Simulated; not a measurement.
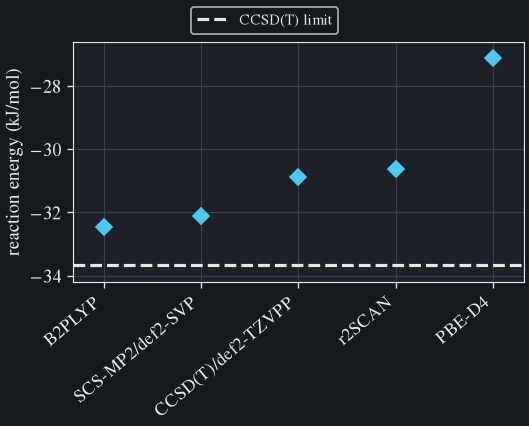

Electronic reaction energy of SiH₃SCl (S[SiH2]Cl) + HBr (Br) → SiH₂BrCl (Cl[SiH2]Br) + H₂S (S) (SMILES in brackets) at several levels (functionals in def2-TZVPP unless a basis is named), isolated molecules at PBE0-D4 triple-zeta geometries, minima by their frequencies, no zero-point or thermal terms. The line is frozen-core CCSD(T) at the basis limit (MP2 extrapolated from triple and quadruple zeta, plus CCSD(T) less MP2 in a smaller set). B2PLYP holds a correlation term that converges slowly with the basis, so part of the distance to the limit is basis error. No dispersion term is added to B2PLYP and r2SCAN. The distance of SCS-MP2/def2-SVP and CCSD(T)/def2-TZVPP to the limit includes basis error.

What do zero-point energy and temperature add?

Zero-point change 1.7 kJ/mol; at 298.15 K and 1 bar the CCSD(T) limit plus thermal terms gives an enthalpy of reaction of −32.2 and a free energy of −34.3 kJ/mol (harmonic PBE0-D4 modes, ideal gas).

Give the values.

| level | kJ/mol | less CCSD(T) limit |
| --- | --- | --- |
| B2PLYP | −32.4 | 1.2 |
| SCS-MP2/def2-SVP | −32.1 | 1.6 |
| CCSD(T)/def2-TZVPP | −30.9 | 2.8 |
| r2SCAN | −30.6 | 3.0 |
| PBE-D4 | −27.1 | 6.5 |
| CCSD(T) limit | −33.7 | 0.0 |

Caveats: no scalar relativity up to krypton; outer-core shells are correlated without core-valence functions, which makes the correlated values less sure.
